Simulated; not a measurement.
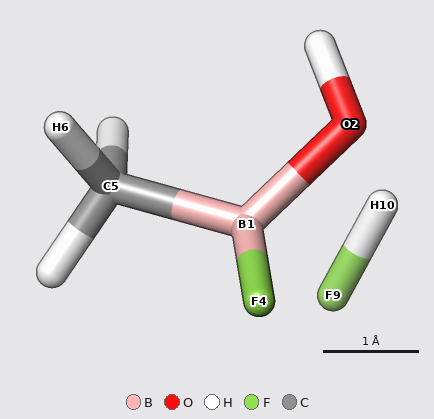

The structure as given in the input (stick view, seen at a tilt; atoms are numbered from 1 in the order of the input).

## Molecular dynamics of CH$_{5}$BF$_{2}$O (part 1 of 3)

System: CH$_{5}$BF$_{2}$O.
Method: RKS PBE/def2-SVP.

It belongs to a series of runs on one base structure; here: dynamics from the highest image of the converged band. Figures and captions count atoms from 1; the log counts them from 0 in places.

### Input
```yaml
crystal:
  periodic: [false, false, false]
  atoms:
    - { symbol: B, position_ang: [-0.042845, 0.113109, 0.08189] }
    - { symbol: O, position_ang: [-0.071007, -0.010069, 1.595735] }
    - { symbol: H, position_ang: [-0.98682, -0.120266, 1.912642] }
    - { symbol: F, position_ang: [1.106538, -0.383558, -0.417522] }
    - { symbol: C, position_ang: [-1.400559, -0.032387, -0.7095] }
    - { symbol: H, position_ang: [-1.694029, -1.102024, -0.769329] }
    - { symbol: H, position_ang: [-2.243698, 0.528832, -0.258419] }
    - { symbol: H, position_ang: [-1.281597, 0.325633, -1.75193] }
    - { symbol: F, position_ang: [0.288366, 1.776441, 0.380456] }
    - { symbol: H, position_ang: [0.177251, 1.226487, 1.358375] }
basis:
  gaussian: { orbitals: def2-SVP }
hamiltonian:
  xc: pbe
md:
  timestep: 0.5
  n_steps: 200
  ensemble: nve
  temperature: 300.0
  initial_velocities: maxwell_boltzmann
  seed: 9161
```

Launched with:
```bash
dft run input.yaml --threads 2 --pin off --max-ram 3072MiB --backend cpu --events-out ev --progress --plain --runs-dir out
```

### Output
```
Engine: dft, x86_64-unknown-linux-gnu
Functional definition: PBE
  parameter kappa = 0.804
  parameter beta = 0.06672455060314922
  exchange = pbe_x(kappa = kappa, mu = beta*pi^2/3)
  correlation = pbe_c(beta = beta)
1041 factors; their error is unknown
mean field evaluation 1: about -9251.9801 eV, gradient 6.9e1 eV
mean field evaluation 2: about -9239.1935 eV, gradient 1.0e2 eV
mean field evaluation 4: about -9261.5286 eV, gradient 5.6e0 eV
mean field evaluation 8: about -9261.5827 eV, gradient 2.4e-1 eV
mean field evaluation 16: about -9261.5402 eV, gradient 1.2e-4 eV
mean field -9261.54019091 eV, -340.3553243184 hartree, gradient 3.1e-5 eV, S^2 0.000000; 0 other end points of the search recorded, 0 dependent functions left out
the calculation of the forces begins
reference -9261.54022106 eV, -340.3553254264 hartree; 21, 21 occupied and 74, 74 virtual orbitals, 1041 factors
md step     0: t =     0.00 fs  T =   300.0 K  F+E_penalty+E_count = -9261.54019091 eV  E_kin = 0.310224 eV  conserved = -9261.22996691 eV  (28 SCF iters)
these checks for a lower state are left out or cut short: starts, cluster_reference, orbital_swaps, neighbouring_geometries, increment
1041 factors; their error is unknown
mean field -9261.53194841 eV, -340.3550214121 hartree, gradient 2.4e-5 eV, S^2 0.000000; 0 other end points of the search recorded, 0 dependent functions left out
the calculation of the forces begins
reference -9261.53197860 eV, -340.3550225218 hartree; 21, 21 occupied and 74, 74 virtual orbitals, 1041 factors
md step     1: t =     0.50 fs  T =   292.2 K  F+E_penalty+E_count = -9261.53194841 eV  E_kin = 0.302192 eV  conserved = -9261.22975655 eV  (30 SCF iters)
[... from here on the SCF iterations and repeated set-up lines of each step are left out, up to the last step ...]
md step     2: t =     1.00 fs  T =   271.8 K  F+E_penalty+E_count = -9261.51042074 eV  E_kin = 0.281112 eV  conserved = -9261.22930826 eV  (31 SCF iters)
md step     3: t =     1.50 fs  T =   245.3 K  F+E_penalty+E_count = -9261.48247565 eV  E_kin = 0.253681 eV  conserved = -9261.22879473 eV  (30 SCF iters)
md step     4: t =     2.00 fs  T =   220.2 K  F+E_penalty+E_count = -9261.45606910 eV  E_kin = 0.227677 eV  conserved = -9261.22839245 eV  (31 SCF iters)
md step     5: t =     2.50 fs  T =   202.3 K  F+E_penalty+E_count = -9261.43746448 eV  E_kin = 0.209233 eV  conserved = -9261.22823149 eV  (30 SCF iters)
md step     6: t =     3.00 fs  T =   194.2 K  F+E_penalty+E_count = -9261.42918035 eV  E_kin = 0.200824 eV  conserved = -9261.22835679 eV  (31 SCF iters)
md step     7: t =     3.50 fs  T =   194.0 K  F+E_penalty+E_count = -9261.42929385 eV  E_kin = 0.200585 eV  conserved = -9261.22870922 eV  (30 SCF iters)
md step     8: t =     4.00 fs  T =   196.5 K  F+E_penalty+E_count = -9261.43236180 eV  E_kin = 0.203216 eV  conserved = -9261.22914610 eV  (31 SCF iters)
md step     9: t =     4.50 fs  T =   195.5 K  F+E_penalty+E_count = -9261.43167486 eV  E_kin = 0.202192 eV  conserved = -9261.22948277 eV  (31 SCF iters)
md step    10: t =     5.00 fs  T =   186.3 K  F+E_penalty+E_count = -9261.42215310 eV  E_kin = 0.192599 eV  conserved = -9261.22955360 eV  (30 SCF iters)
md step    11: t =     5.50 fs  T =   167.9 K  F+E_penalty+E_count = -9261.40289605 eV  E_kin = 0.173608 eV  conserved = -9261.22928763 eV  (31 SCF iters)
md step    12: t =     6.00 fs  T =   144.5 K  F+E_penalty+E_count = -9261.37818327 eV  E_kin = 0.149402 eV  conserved = -9261.22878141 eV  (30 SCF iters)
md step    13: t =     6.50 fs  T =   123.4 K  F+E_penalty+E_count = -9261.35588758 eV  E_kin = 0.127595 eV  conserved = -9261.22829285 eV  (31 SCF iters)
md step    14: t =     7.00 fs  T =   111.6 K  F+E_penalty+E_count = -9261.34352688 eV  E_kin = 0.115434 eV  conserved = -9261.22809273 eV  (31 SCF iters)
md step    15: t =     7.50 fs  T =   112.1 K  F+E_penalty+E_count = -9261.34421262 eV  E_kin = 0.115950 eV  conserved = -9261.22826254 eV  (30 SCF iters)
md step    16: t =     8.00 fs  T =   122.6 K  F+E_penalty+E_count = -9261.35540512 eV  E_kin = 0.126760 eV  conserved = -9261.22864468 eV  (31 SCF iters)
md step    17: t =     8.50 fs  T =   137.5 K  F+E_penalty+E_count = -9261.37119671 eV  E_kin = 0.142200 eV  conserved = -9261.22899688 eV  (31 SCF iters)
md step    18: t =     9.00 fs  T =   151.6 K  F+E_penalty+E_count = -9261.38594119 eV  E_kin = 0.156767 eV  conserved = -9261.22917468 eV  (28 SCF iters)
md step    19: t =     9.50 fs  T =   161.9 K  F+E_penalty+E_count = -9261.39657301 eV  E_kin = 0.167398 eV  conserved = -9261.22917545 eV  (31 SCF iters)
md step    20: t =    10.00 fs  T =   168.0 K  F+E_penalty+E_count = -9261.40281224 eV  E_kin = 0.173739 eV  conserved = -9261.22907357 eV  (31 SCF iters)
md step    21: t =    10.50 fs  T =   171.3 K  F+E_penalty+E_count = -9261.40611820 eV  E_kin = 0.177175 eV  conserved = -9261.22894358 eV  (31 SCF iters)
md step    22: t =    11.00 fs  T =   173.8 K  F+E_penalty+E_count = -9261.40852977 eV  E_kin = 0.179702 eV  conserved = -9261.22882768 eV  (30 SCF iters)
md step    23: t =    11.50 fs  T =   177.1 K  F+E_penalty+E_count = -9261.41192805 eV  E_kin = 0.183183 eV  conserved = -9261.22874526 eV  (31 SCF iters)
md step    24: t =    12.00 fs  T =   182.7 K  F+E_penalty+E_count = -9261.41764567 eV  E_kin = 0.188930 eV  conserved = -9261.22871521 eV  (30 SCF iters)
md step    25: t =    12.50 fs  T =   190.9 K  F+E_penalty+E_count = -9261.42613629 eV  E_kin = 0.197373 eV  conserved = -9261.22876301 eV  (29 SCF iters)
md step    26: t =    13.00 fs  T =   200.9 K  F+E_penalty+E_count = -9261.43662002 eV  E_kin = 0.207721 eV  conserved = -9261.22889925 eV  (31 SCF iters)
md step    27: t =    13.50 fs  T =   210.8 K  F+E_penalty+E_count = -9261.44702048 eV  E_kin = 0.217939 eV  conserved = -9261.22908142 eV  (30 SCF iters)
md step    28: t =    14.00 fs  T =   218.1 K  F+E_penalty+E_count = -9261.45469863 eV  E_kin = 0.225493 eV  conserved = -9261.22920581 eV  (30 SCF iters)
md step    29: t =    14.50 fs  T =   221.3 K  F+E_penalty+E_count = -9261.45802454 eV  E_kin = 0.228856 eV  conserved = -9261.22916828 eV  (30 SCF iters)
md step    30: t =    15.00 fs  T =   221.3 K  F+E_penalty+E_count = -9261.45782995 eV  E_kin = 0.228857 eV  conserved = -9261.22897269 eV  (30 SCF iters)
md step    31: t =    15.50 fs  T =   220.9 K  F+E_penalty+E_count = -9261.45721560 eV  E_kin = 0.228445 eV  conserved = -9261.22877063 eV  (31 SCF iters)
md step    32: t =    16.00 fs  T =   222.9 K  F+E_penalty+E_count = -9261.45924878 eV  E_kin = 0.230503 eV  conserved = -9261.22874621 eV  (31 SCF iters)
md step    33: t =    16.50 fs  T =   227.6 K  F+E_penalty+E_count = -9261.46428822 eV  E_kin = 0.235354 eV  conserved = -9261.22893393 eV  (31 SCF iters)
md step    34: t =    17.00 fs  T =   232.4 K  F+E_penalty+E_count = -9261.46950763 eV  E_kin = 0.240330 eV  conserved = -9261.22917760 eV  (30 SCF iters)
md step    35: t =    17.50 fs  T =   233.9 K  F+E_penalty+E_count = -9261.47117389 eV  E_kin = 0.241894 eV  conserved = -9261.22928010 eV  (30 SCF iters)
md step    36: t =    18.00 fs  T =   230.6 K  F+E_penalty+E_count = -9261.46759938 eV  E_kin = 0.238440 eV  conserved = -9261.22915953 eV  (30 SCF iters)
md step    37: t =    18.50 fs  T =   224.0 K  F+E_penalty+E_count = -9261.46046837 eV  E_kin = 0.231593 eV  conserved = -9261.22887560 eV  (27 SCF iters)
md step    38: t =    19.00 fs  T =   218.0 K  F+E_penalty+E_count = -9261.45403178 eV  E_kin = 0.225474 eV  conserved = -9261.22855748 eV  (29 SCF iters)
md step    39: t =    19.50 fs  T =   217.4 K  F+E_penalty+E_count = -9261.45316197 eV  E_kin = 0.224835 eV  conserved = -9261.22832659 eV  (29 SCF iters)
md step    40: t =    20.00 fs  T =   225.5 K  F+E_penalty+E_count = -9261.46144446 eV  E_kin = 0.233187 eV  conserved = -9261.22825745 eV  (30 SCF iters)
md step    41: t =    20.50 fs  T =   243.3 K  F+E_penalty+E_count = -9261.47995910 eV  E_kin = 0.251588 eV  conserved = -9261.22837130 eV  (30 SCF iters)
md step    42: t =    21.00 fs  T =   269.1 K  F+E_penalty+E_count = -9261.50691262 eV  E_kin = 0.278272 eV  conserved = -9261.22864034 eV  (30 SCF iters)
md step    43: t =    21.50 fs  T =   298.9 K  F+E_penalty+E_count = -9261.53808333 eV  E_kin = 0.309091 eV  conserved = -9261.22899233 eV  (31 SCF iters)
md step    44: t =    22.00 fs  T =   327.5 K  F+E_penalty+E_count = -9261.56800350 eV  E_kin = 0.338688 eV  conserved = -9261.22931531 eV  (30 SCF iters)
md step    45: t =    22.50 fs  T =   350.3 K  F+E_penalty+E_count = -9261.59175835 eV  E_kin = 0.362282 eV  conserved = -9261.22947674 eV  (30 SCF iters)
md step    46: t =    23.00 fs  T =   365.2 K  F+E_penalty+E_count = -9261.60705726 eV  E_kin = 0.377688 eV  conserved = -9261.22936971 eV  (30 SCF iters)
md step    47: t =    23.50 fs  T =   374.1 K  F+E_penalty+E_count = -9261.61581924 eV  E_kin = 0.386832 eV  conserved = -9261.22898708 eV  (30 SCF iters)
md step    48: t =    24.00 fs  T =   382.6 K  F+E_penalty+E_count = -9261.62414772 eV  E_kin = 0.395665 eV  conserved = -9261.22848282 eV  (30 SCF iters)
md step    49: t =    24.50 fs  T =   398.2 K  F+E_penalty+E_count = -9261.63986591 eV  E_kin = 0.411728 eV  conserved = -9261.22813772 eV  (30 SCF iters)
md step    50: t =    25.00 fs  T =   425.6 K  F+E_penalty+E_count = -9261.66825508 eV  E_kin = 0.440066 eV  conserved = -9261.22818865 eV  (30 SCF iters)
md step    51: t =    25.50 fs  T =   464.1 K  F+E_penalty+E_count = -9261.70854599 eV  E_kin = 0.479907 eV  conserved = -9261.22863887 eV  (30 SCF iters)
md step    52: t =    26.00 fs  T =   507.4 K  F+E_penalty+E_count = -9261.75388712 eV  E_kin = 0.524645 eV  conserved = -9261.22924230 eV  (29 SCF iters)
md step    53: t =    26.50 fs  T =   546.7 K  F+E_penalty+E_count = -9261.79498964 eV  E_kin = 0.565298 eV  conserved = -9261.22969205 eV  (30 SCF iters)
md step    54: t =    27.00 fs  T =   575.3 K  F+E_penalty+E_count = -9261.82477001 eV  E_kin = 0.594953 eV  conserved = -9261.22981725 eV  (30 SCF iters)
md step    55: t =    27.50 fs  T =   591.3 K  F+E_penalty+E_count = -9261.84106938 eV  E_kin = 0.611434 eV  conserved = -9261.22963528 eV  (30 SCF iters)
md step    56: t =    28.00 fs  T =   596.9 K  F+E_penalty+E_count = -9261.84655344 eV  E_kin = 0.617275 eV  conserved = -9261.22927813 eV  (26 SCF iters)
md step    57: t =    28.50 fs  T =   597.5 K  F+E_penalty+E_count = -9261.84676207 eV  E_kin = 0.617861 eV  conserved = -9261.22890117 eV  (29 SCF iters)
md step    58: t =    29.00 fs  T =   598.7 K  F+E_penalty+E_count = -9261.84769169 eV  E_kin = 0.619065 eV  conserved = -9261.22862695 eV  (29 SCF iters)
md step    59: t =    29.50 fs  T =   604.7 K  F+E_penalty+E_count = -9261.85380709 eV  E_kin = 0.625276 eV  conserved = -9261.22853103 eV  (29 SCF iters)
md step    60: t =    30.00 fs  T =   617.1 K  F+E_penalty+E_count = -9261.86679311 eV  E_kin = 0.638152 eV  conserved = -9261.22864112 eV  (28 SCF iters)
md step    61: t =    30.50 fs  T =   634.5 K  F+E_penalty+E_count = -9261.88509313 eV  E_kin = 0.656155 eV  conserved = -9261.22893798 eV  (29 SCF iters)
md step    62: t =    31.00 fs  T =   652.7 K  F+E_penalty+E_count = -9261.90425021 eV  E_kin = 0.674902 eV  conserved = -9261.22934843 eV  (30 SCF iters)
md step    63: t =    31.50 fs  T =   665.7 K  F+E_penalty+E_count = -9261.91812598 eV  E_kin = 0.688381 eV  conserved = -9261.22974487 eV  (29 SCF iters)
md step    64: t =    32.00 fs  T =   668.2 K  F+E_penalty+E_count = -9261.92096303 eV  E_kin = 0.690996 eV  conserved = -9261.22996677 eV  (29 SCF iters)
md step    65: t =    32.50 fs  T =   657.6 K  F+E_penalty+E_count = -9261.90985173 eV  E_kin = 0.679959 eV  conserved = -9261.22989232 eV  (29 SCF iters)
md step    66: t =    33.00 fs  T =   635.3 K  F+E_penalty+E_count = -9261.88649185 eV  E_kin = 0.656958 eV  conserved = -9261.22953337 eV  (28 SCF iters)
md step    67: t =    33.50 fs  T =   607.1 K  F+E_penalty+E_count = -9261.85687040 eV  E_kin = 0.627800 eV  conserved = -9261.22907018 eV  (28 SCF iters)
md step    68: t =    34.00 fs  T =   579.9 K  F+E_penalty+E_count = -9261.82845856 eV  E_kin = 0.599713 eV  conserved = -9261.22874595 eV  (28 SCF iters)
md step    69: t =    34.50 fs  T =   558.8 K  F+E_penalty+E_count = -9261.80655345 eV  E_kin = 0.577870 eV  conserved = -9261.22868343 eV  (28 SCF iters)
md step    70: t =    35.00 fs  T =   545.0 K  F+E_penalty+E_count = -9261.79240562 eV  E_kin = 0.563594 eV  conserved = -9261.22881163 eV  (29 SCF iters)
md step    71: t =    35.50 fs  T =   536.9 K  F+E_penalty+E_count = -9261.78419652 eV  E_kin = 0.555228 eV  conserved = -9261.22896901 eV  (29 SCF iters)
md step    72: t =    36.00 fs  T =   532.3 K  F+E_penalty+E_count = -9261.77945096 eV  E_kin = 0.550410 eV  conserved = -9261.22904068 eV  (29 SCF iters)
md step    73: t =    36.50 fs  T =   529.8 K  F+E_penalty+E_count = -9261.77687512 eV  E_kin = 0.547873 eV  conserved = -9261.22900190 eV  (29 SCF iters)
md step    74: t =    37.00 fs  T =   529.9 K  F+E_penalty+E_count = -9261.77685821 eV  E_kin = 0.547971 eV  conserved = -9261.22888714 eV  (29 SCF iters)
md step    75: t =    37.50 fs  T =   534.1 K  F+E_penalty+E_count = -9261.78100906 eV  E_kin = 0.552257 eV  conserved = -9261.22875205 eV  (27 SCF iters)
md step    76: t =    38.00 fs  T =   544.1 K  F+E_penalty+E_count = -9261.79129787 eV  E_kin = 0.562644 eV  conserved = -9261.22865366 eV  (29 SCF iters)
md step    77: t =    38.50 fs  T =   561.4 K  F+E_penalty+E_count = -9261.80914200 eV  E_kin = 0.580501 eV  conserved = -9261.22864145 eV  (29 SCF iters)
md step    78: t =    39.00 fs  T =   585.9 K  F+E_penalty+E_count = -9261.83462166 eV  E_kin = 0.605876 eV  conserved = -9261.22874565 eV  (29 SCF iters)
md step    79: t =    39.50 fs  T =   616.1 K  F+E_penalty+E_count = -9261.86601411 eV  E_kin = 0.637050 eV  conserved = -9261.22896428 eV  (29 SCF iters)
md step    80: t =    40.00 fs  T =   648.5 K  F+E_penalty+E_count = -9261.89985887 eV  E_kin = 0.670608 eV  conserved = -9261.22925044 eV  (28 SCF iters)
md step    81: t =    40.50 fs  T =   679.1 K  F+E_penalty+E_count = -9261.93173223 eV  E_kin = 0.702222 eV  conserved = -9261.22951064 eV  (28 SCF iters)
md step    82: t =    41.00 fs  T =   704.1 K  F+E_penalty+E_count = -9261.95770856 eV  E_kin = 0.728075 eV  conserved = -9261.22963339 eV  (28 SCF iters)
md step    83: t =    41.50 fs  T =   721.9 K  F+E_penalty+E_count = -9261.97602967 eV  E_kin = 0.746474 eV  conserved = -9261.22955591 eV  (28 SCF iters)
md step    84: t =    42.00 fs  T =   733.6 K  F+E_penalty+E_count = -9261.98795478 eV  E_kin = 0.758616 eV  conserved = -9261.22933899 eV  (27 SCF iters)
md step    85: t =    42.50 fs  T =   742.3 K  F+E_penalty+E_count = -9261.99672849 eV  E_kin = 0.767559 eV  conserved = -9261.22916930 eV  (28 SCF iters)
md step    86: t =    43.00 fs  T =   750.0 K  F+E_penalty+E_count = -9262.00476665 eV  E_kin = 0.775539 eV  conserved = -9261.22922737 eV  (27 SCF iters)
md step    87: t =    43.50 fs  T =   755.8 K  F+E_penalty+E_count = -9262.01103739 eV  E_kin = 0.781523 eV  conserved = -9261.22951440 eV  (29 SCF iters)
md step    88: t =    44.00 fs  T =   755.5 K  F+E_penalty+E_count = -9262.01107944 eV  E_kin = 0.781247 eV  conserved = -9261.22983258 eV  (29 SCF iters)
md step    89: t =    44.50 fs  T =   744.6 K  F+E_penalty+E_count = -9261.99994495 eV  E_kin = 0.770000 eV  conserved = -9261.22994463 eV  (29 SCF iters)
md step    90: t =    45.00 fs  T =   721.4 K  F+E_penalty+E_count = -9261.97575590 eV  E_kin = 0.746005 eV  conserved = -9261.22975059 eV  (29 SCF iters)
md step    91: t =    45.50 fs  T =   688.5 K  F+E_penalty+E_count = -9261.94128906 eV  E_kin = 0.711962 eV  conserved = -9261.22932738 eV  (29 SCF iters)
```

The PBE/def2-SVP dynamics run behind this (10 atoms in its input) took 3.4 min of wall time on 2 threads of Intel Xeon Platinum 8488C (Sapphire Rapids), with a peak memory of 0.14 GiB. The host was shared with other jobs. The program was a development build.
